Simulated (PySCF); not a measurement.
**C₅H₇NSSi: a tour of settings**

Aim: see how C₅H₇NSSi (`[SiH3]Sc1ccncc1`) answers to the choice of functional, basis, grid and SCF options.

Programs: PySCF 2.14.0, with density-fitted response routines of our own. Each step states its level of theory. These are calculated values for one molecule, in the gas phase or a continuum, unless marked as measured. Atoms are numbered from 0 throughout.

### 1 Starting geometry

15 atoms, charge 0, multiplicity 1; geometry from: GFN2-xTB.

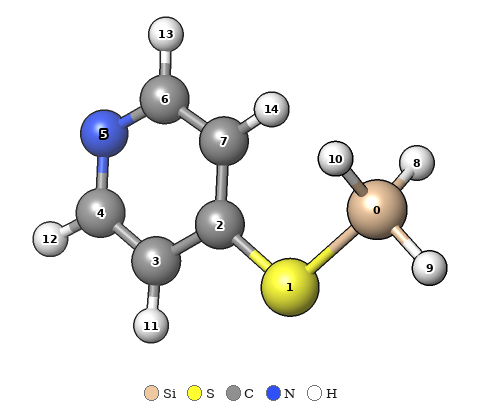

As it starts; silicon light orange, sulfur yellow, carbon grey, nitrogen blue, hydrogen white, atoms numbered.

### 2 Excited states and response: PBE0/pcSseg-0

What the job is given:

```
{"job": {"kind": "uv", "xc": "PBE0", "basis": "pcSseg-0", "nstates": 6, "ntriplets": 0, "tda": false, "grid": 4, "scf": {"guess": "huckel"}}, "charge": 0, "multiplicity": 1}
Si     2.932123     0.342188    -0.106892
S      1.488983    -0.523008     1.242411
C     -0.096624    -0.282307     0.509771
C     -1.208635    -0.745329     1.210259
C     -2.460970    -0.569996     0.651690
N     -2.667226     0.015278    -0.517188
C     -1.609719     0.452609    -1.176058
C     -0.307610     0.334938    -0.717100
H      2.861639    -0.369011    -1.377493
H      4.165817     0.094986     0.615690
H      2.629290     1.760597    -0.254283
H     -1.083590    -1.228630     2.165687
H     -3.347439    -0.915667     1.166329
H     -1.812912     0.925704    -2.128045
H      0.512460     0.715638    -1.306689
```

Level: TDDFT PBE0/pcSseg-0, vertical, gas phase, core orbitals frozen in the response.

Command:

```console
OMP_NUM_THREADS=1 python probes_run.py task.json out
```

This one command runs all jobs of the session in turn.

Log:

```text
final grid: 338480 points
cycle   1  E = -928.8222476970  dE =  3.301e+00  |g| = 4.482e+00  |ddm| = 7.652e+00
cycle   2  E = -901.4844679280  dE =  2.734e+01  |g| = 6.992e+00  |ddm| = 3.830e+01
cycle   3  E = -923.1648857261  dE = -2.168e+01  |g| = 3.543e+00  |ddm| = 3.857e+01
cycle   4  E = -935.0239511228  dE = -1.186e+01  |g| = 8.689e-01  |ddm| = 7.440e+00
cycle   5  E = -935.1077463390  dE = -8.380e-02  |g| = 6.359e-01  |ddm| = 1.597e+00
cycle   6  E = -935.2164810104  dE = -1.087e-01  |g| = 2.211e-01  |ddm| = 9.859e-01
cycle   7  E = -935.2325246685  dE = -1.604e-02  |g| = 1.301e-01  |ddm| = 4.939e-01
cycle   8  E = -935.2367156928  dE = -4.191e-03  |g| = 6.262e-02  |ddm| = 2.051e-01
cycle   9  E = -935.2376908486  dE = -9.752e-04  |g| = 1.975e-02  |ddm| = 7.998e-02
cycle  10  E = -935.2377996496  dE = -1.088e-04  |g| = 8.686e-03  |ddm| = 4.282e-02
cycle  11  E = -935.2378195498  dE = -1.990e-05  |g| = 2.757e-03  |ddm| = 1.511e-02
cycle  12  E = -935.2378217049  dE = -2.155e-06  |g| = 4.544e-04  |ddm| = 4.328e-03
cycle  13  E = -935.2378217503  dE = -4.542e-08  |g| = 2.711e-04  |ddm| = 1.028e-03
cycle  14  E = -935.2378217715  dE = -2.119e-08  |g| = 2.759e-05  |ddm| = 4.281e-04
cycle  15  E = -935.2378217717  dE = -2.578e-10  |g| = 7.571e-06  |ddm| = 6.132e-05
converged SCF energy = -935.2378217717

Static polarisability (au): isotropic 90.790, principal 49.914 92.444 130.012

Singlet excitations
state   eV       nm        f      main configurations
  1   4.7291    262.2   0.00467   H-1->L 0.98
  2   4.8396    256.2   0.00008   H-1->L+1 0.99
  3   5.3757    230.6   0.00208   H->L+1 0.80, H-2->L 0.19
  4   5.6073    221.1   0.21847   H->L 0.89
  5   5.6343    220.1   0.01394   H->L+2 0.93
  6   6.3196    196.2   0.02147   H-1->L+2 0.97
```

Run time: 24 s. Hardware: 1 thread of Arm Neoverse V1, shared host; peak memory 0.57 GiB.

The orbitals next to the gap, with their largest atomic shares:

| orbital | eV | atoms |
| --- | --- | --- |
| HOMO−3 | -9.11 | S1 72 %, Si0 12 % |
| HOMO−2 | -8.11 | C7 28 %, C4 25 %, C3 24 % |
| HOMO−1 | -7.16 | N5 74 %, C7 5 %, C3 5 % |
| HOMO | -7.11 | S1 60 %, C3 11 %, N5 11 % |
| LUMO | -0.81 | C2 34 %, N5 27 %, C6 10 % |
| LUMO+1 | -0.59 | C4 27 %, C7 25 %, C6 24 % |
| LUMO+2 | -0.15 | Si0 64 %, S1 28 % |

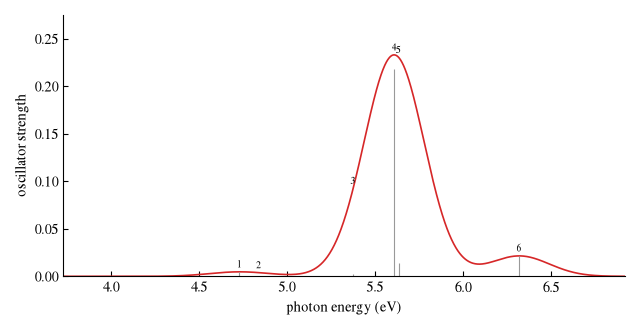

Absorption spectrum from the 6 singlet states computed; above the last one it falls off for lack of states. Lines are broadened to a width of 0.40 eV (Gaussian).

Further results of this job:

| property | computed |
| --- | --- |
| dipole moment (D) | 3.02 |
| polarisability (Å³) | 13.45 |
| HOMO–LUMO gap (eV) | 6.30 |
| −ε(HOMO) (eV) | 7.11 |

### 3 TDDFT and polarisability: wB97X/aug-cc-pVDZ

The job, as its differences from that of step 2:

```diff
@@ -1,2 +1,2 @@
-{"job": {"kind": "uv", "xc": "PBE0", "basis": "pcSseg-0", "nstates": 6, "ntriplets": 0, "tda": false, "grid": 4, "scf": {"guess": "huckel"}}, "charge": 0, "multiplicity": 1}
+{"job": {"kind": "uv", "xc": "wB97X", "basis": "aug-cc-pVDZ", "nstates": 6, "ntriplets": 2, "tda": true, "scf": {"aux": "def2-universal-jkfit"}}, "charge": 0, "multiplicity": 1}
 Si     2.932123     0.342188    -0.106892
```

Level: TDA wB97X/aug-cc-pVDZ, vertical, gas phase, core orbitals frozen in the response.

Log:

```text
final grid: 128312 points
cycle   1  E = -937.0802582009  dE =  1.697e+00  |g| = 4.211e-01  |ddm| = 1.444e+01
cycle   2  E = -937.1080006650  dE = -2.774e-02  |g| = 3.728e-01  |ddm| = 2.864e+00
cycle   3  E = -937.1379115637  dE = -2.991e-02  |g| = 7.200e-02  |ddm| = 1.213e+00
cycle   4  E = -937.1392930648  dE = -1.382e-03  |g| = 3.221e-02  |ddm| = 3.606e-01
cycle   5  E = -937.1396003835  dE = -3.073e-04  |g| = 6.452e-03  |ddm| = 1.742e-01
cycle   6  E = -937.1396168408  dE = -1.646e-05  |g| = 2.258e-03  |ddm| = 4.192e-02
cycle   7  E = -937.1396194229  dE = -2.582e-06  |g| = 9.453e-04  |ddm| = 1.456e-02
cycle   8  E = -937.1396199105  dE = -4.876e-07  |g| = 3.848e-04  |ddm| = 5.824e-03
cycle   9  E = -937.1396199825  dE = -7.200e-08  |g| = 1.114e-04  |ddm| = 2.120e-03
cycle  10  E = -937.1396199933  dE = -1.075e-08  |g| = 3.935e-05  |ddm| = 9.475e-04
cycle  11  E = -937.1396199947  dE = -1.430e-09  |g| = 1.665e-05  |ddm| = 4.143e-04
cycle  12  E = -937.1396199949  dE = -1.432e-10  |g| = 7.010e-06  |ddm| = 1.145e-04
converged SCF energy = -937.1396199949

Static polarisability (au): isotropic 112.325, principal 73.506 112.402 151.068

Singlet excitations
state   eV       nm        f      main configurations
  1   5.3721    230.8   0.00609   H-1->L+1 0.90
  2   5.5125    224.9   0.00004   H-1->L+4 0.96
  3   5.5324    224.1   0.00947   H->L+4 0.51, H-2->L+1 0.39
  4   5.8106    213.4   0.27482   H->L+1 0.86
  5   5.9210    209.4   0.00624   H->L+11 0.32, H->L+2 0.17, H->L+9 0.17
  6   6.3112    196.5   0.00575   H->L+2 0.34, H->L+5 0.22, H->L+12 0.10

Triplet excitations (Tamm-Dancoff, eV): 4.1935 4.6656
```

Run time: 53 s. Hardware: 1 thread of Arm Neoverse V1, shared host; peak memory 1.2 GiB.

Key values: HOMO -9.12 eV, LUMO 0.95 eV; lowest singlet 5.37 eV.

### 4 Nuclear shieldings: BHandHLYP/6-311G**

The job, as its differences from that of step 3:

```diff
@@ -1,2 +1,2 @@
-{"job": {"kind": "uv", "xc": "wB97X", "basis": "aug-cc-pVDZ", "nstates": 6, "ntriplets": 2, "tda": true, "scf": {"aux": "def2-universal-jkfit"}}, "charge": 0, "multiplicity": 1}
+{"job": {"kind": "nmr", "xc": "BHandHLYP", "basis": "6-311G**", "pop": false, "scf": {"aux": "def2-qzvpp-jkfit", "guess": "sap"}}, "charge": 0, "multiplicity": 1}
 Si     2.932123     0.342188    -0.106892
```

Method: GIAO BHandHLYP/6-311G** NMR shielding, non-relativistic, gas phase.

Log:

```text
final grid: 128312 points
cycle   1  E = -817.7480088742  dE =  1.119e+02  |g| = 1.174e+01  |ddm| = 5.896e+01
cycle   2  E = -426.9323359715  dE =  3.908e+02  |g| = 2.716e+01  |ddm| = 6.879e+01
cycle   3  E = -863.7836646706  dE = -4.369e+02  |g| = 1.217e+01  |ddm| = 3.435e+01
cycle   4  E = -903.9147981717  dE = -4.013e+01  |g| = 6.142e+00  |ddm| = 2.756e+01
cycle   5  E = -859.4994650678  dE =  4.442e+01  |g| = 1.237e+01  |ddm| = 3.252e+01
cycle   6  E = -909.3604550794  dE = -4.986e+01  |g| = 7.286e+00  |ddm| = 1.504e+01
cycle   7  E = -934.4194475674  dE = -2.506e+01  |g| = 2.476e+00  |ddm| = 1.654e+01
cycle   8  E = -932.0898233449  dE =  2.330e+00  |g| = 3.296e+00  |ddm| = 4.417e+00
cycle   9  E = -937.0709372549  dE = -4.981e+00  |g| = 2.765e-01  |ddm| = 5.982e+00
cycle  10  E = -937.0932883481  dE = -2.235e-02  |g| = 1.397e-01  |ddm| = 4.695e-01
cycle  11  E = -937.0966998985  dE = -3.412e-03  |g| = 5.314e-02  |ddm| = 1.237e-01
cycle  12  E = -937.0974383625  dE = -7.385e-04  |g| = 1.839e-02  |ddm| = 4.289e-02
cycle  13  E = -937.0975551201  dE = -1.168e-04  |g| = 6.127e-03  |ddm| = 2.850e-02
cycle  14  E = -937.0975659796  dE = -1.086e-05  |g| = 3.560e-03  |ddm| = 8.753e-03
cycle  15  E = -937.0975690924  dE = -3.113e-06  |g| = 6.677e-04  |ddm| = 3.403e-03
cycle  16  E = -937.0975692084  dE = -1.160e-07  |g| = 2.827e-04  |ddm| = 9.155e-04
cycle  17  E = -937.0975692336  dE = -2.524e-08  |g| = 1.311e-04  |ddm| = 4.425e-04
cycle  18  E = -937.0975692397  dE = -6.014e-09  |g| = 4.605e-05  |ddm| = 1.648e-04
cycle  19  E = -937.0975692404  dE = -7.158e-10  |g| = 1.243e-05  |ddm| = 5.416e-05
converged SCF energy = -937.0975692404

GIAO shielding tensors (ppm)
atom      isotropic    diamagn.    paramagn.     s11        s22        s33       span
  0 Si     417.755     879.012    -461.257    388.352    416.059    448.854     60.502
  1 S      603.708    1056.692    -452.984    443.148    493.684    874.291    431.142
  2 C       31.788     261.893    -230.104    -70.291     -0.372    166.028    236.319
  3 C       60.503     256.273    -195.769    -51.111     67.534    165.087    216.199
  4 C       34.111     251.930    -217.819    -78.583     31.894    149.022    227.605
  5 N      -80.404     329.348    -409.752   -385.733   -167.627    312.149    697.882
  6 C       33.691     252.437    -218.746    -79.314     31.862    148.527    227.841
  7 C       64.249     259.957    -195.708    -45.997     70.320    168.424    214.421
  8 H       27.385      30.352      -2.967     24.007     25.350     32.797      8.790
  9 H       27.679      29.148      -1.469     23.933     25.559     33.545      9.612
 10 H       27.391      30.381      -2.990     24.028     25.383     32.762      8.734
 11 H       24.803      32.445      -7.642     20.964     22.577     30.867      9.903
 12 H       23.540      28.888      -5.348     19.495     23.429     27.698      8.203
 13 H       23.568      30.477      -6.908     19.413     23.082     28.210      8.797
 14 H       25.264      35.935     -10.671     20.941     23.455     31.397     10.456
```

Run time: 34 s. Hardware: 1 thread of Arm Neoverse V1, shared host; peak memory 0.86 GiB.

Shifts follow as δ = σ(reference) − σ, with reference shieldings (ppm) from runs at the same level and on the same kind of geometry: 1H TMS 32.30, 13C TMS 190.0, 29Si TMS 359.5, 15N NH3 273.6. The references are single molecules in the gas phase, so shifts against H2O, NH3, PH3, H3PO4 or CFCl3 are not on the usual liquid scales and can be off by tens of ppm. Atoms listed in one row are averaged.

| atoms | environment | σ (ppm) | δ (ppm) |
| --- | --- | --- | --- |
| C2 | aromatic carbon bearing sulfur | 31.8 | 158.2 |
| C4, C6 | aromatic CH next to a ring nitrogen | 33.9 | 156.1 |
| C3, C7 | aromatic CH | 62.4 | 127.6 |
| H12, H13 | hydrogen on an aromatic CH next to a ring nitrogen | 23.55 | 8.74 |
| H11, H14 | hydrogen on an aromatic CH | 25.03 | 7.26 |
| H8, H9, H10 | hydrogen on a silicon bonded to S | 27.48 | 4.81 |
| Si0 | silicon bonded to S, 3 H | 417.8 | -58.2 |
| S1 | sulfur bonded to C, Si | 604 | – |
| N5 | pyridine-type ring nitrogen | -80.4 | 354.0 |

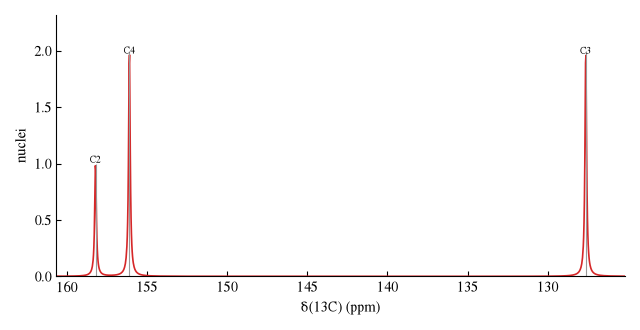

13C lines at the computed shifts, without couplings. Lines are broadened to a width of 0.12 ppm (Lorentzian).

Ring of atoms C2, C3, C4, N5, C6, C7: NICS(0) -7.7, NICS(1) -10.8, NICS(1)zz -27.1 ppm (means of both faces).

### 5 NMR shieldings: LDA/6-311G** in benzene

The job, as its differences from that of step 4:

```diff
@@ -1,2 +1,2 @@
-{"job": {"kind": "nmr", "xc": "BHandHLYP", "basis": "6-311G**", "pop": false, "scf": {"aux": "def2-qzvpp-jkfit", "guess": "sap"}}, "charge": 0, "multiplicity": 1}
+{"job": {"kind": "nmr", "xc": "LDA", "basis": "6-311G**", "solvent": "benzene", "pop": false, "scf": {"guess": "huckel", "conv": 1e-06}}, "charge": 0, "multiplicity": 1}
 Si     2.932123     0.342188    -0.106892
```

With the program's defaults for keys left out, this is: GIAO LDA/6-311G** NMR shielding, non-relativistic, IEF-PCM benzene.

Log:

```text
final grid: 128312 points
cycle   1  E = -923.4490184733  dE =  5.869e+00  |g| = 5.551e+00  |ddm| = 6.831e+00
cycle   2  E = -888.6752820208  dE =  3.477e+01  |g| = 8.400e+00  |ddm| = 4.253e+01
cycle   3  E = -924.9602308798  dE = -3.628e+01  |g| = 3.664e+00  |ddm| = 4.239e+01
cycle   4  E = -914.0124930514  dE =  1.095e+01  |g| = 5.470e+00  |ddm| = 1.325e+01
cycle   5  E = -931.2947011271  dE = -1.728e+01  |g| = 2.033e+00  |ddm| = 1.140e+01
cycle   6  E = -932.0487726075  dE = -7.541e-01  |g| = 1.257e+00  |ddm| = 2.703e+00
cycle   7  E = -932.3961312480  dE = -3.474e-01  |g| = 6.734e-01  |ddm| = 1.824e+00
cycle   8  E = -932.5059999820  dE = -1.099e-01  |g| = 2.569e-01  |ddm| = 6.345e-01
cycle   9  E = -932.5194118271  dE = -1.341e-02  |g| = 1.189e-01  |ddm| = 2.485e-01
cycle  10  E = -932.5229835341  dE = -3.572e-03  |g| = 5.393e-02  |ddm| = 1.435e-01
cycle  11  E = -932.5234222349  dE = -4.387e-04  |g| = 3.773e-02  |ddm| = 7.077e-02
cycle  12  E = -932.5237998940  dE = -3.777e-04  |g| = 1.099e-02  |ddm| = 4.659e-02
cycle  13  E = -932.5238241606  dE = -2.427e-05  |g| = 6.132e-03  |ddm| = 1.665e-02
cycle  14  E = -932.5238332488  dE = -9.088e-06  |g| = 9.793e-04  |ddm| = 5.530e-03
cycle  15  E = -932.5238334849  dE = -2.362e-07  |g| = 5.446e-04  |ddm| = 1.797e-03
converged SCF energy = -932.5238334849

GIAO shielding tensors (ppm)
atom      isotropic    diamagn.    paramagn.     s11        s22        s33       span
  0 Si     387.185     880.022    -492.837    344.403    383.585    433.567     89.164
  1 S      550.541    1054.086    -503.545    393.455    438.518    819.650    426.195
  2 C       27.151     262.586    -235.435    -62.536     -8.594    152.583    215.120
  3 C       54.364     255.131    -200.767    -52.279     56.222    159.149    211.428
  4 C       30.557     252.125    -221.568    -71.196     23.547    139.321    210.517
  5 N      -71.107     333.244    -404.352   -372.765   -154.447    313.890    686.655
  6 C       29.515     252.337    -222.822    -73.069     22.975    138.638    211.708
  7 C       57.656     259.056    -201.400    -48.394     57.962    163.399    211.793
  8 H       26.227      29.339      -3.113     22.781     24.016     31.882      9.102
  9 H       26.524      28.283      -1.759     22.986     24.501     32.085      9.098
 10 H       26.234      29.369      -3.134     22.808     24.048     31.847      9.038
 11 H       24.003      31.321      -7.318     20.673     21.402     29.933      9.260
 12 H       22.830      28.198      -5.368     18.743     22.759     26.987      8.245
 13 H       22.817      29.768      -6.950     18.625     22.312     27.514      8.889
 14 H       24.350      34.644     -10.294     20.544     22.070     30.436      9.892
```

Wall time 16 s (1 thread of Arm Neoverse V1, shared host); peak memory 0.86 GiB.

In short: σ C2 27.2, C4 30.0, C3 56.0, Si0 387.2, H12 22.82, H11 24.18 ppm (means over like atoms).

(Part 1 of 2 ends here.)
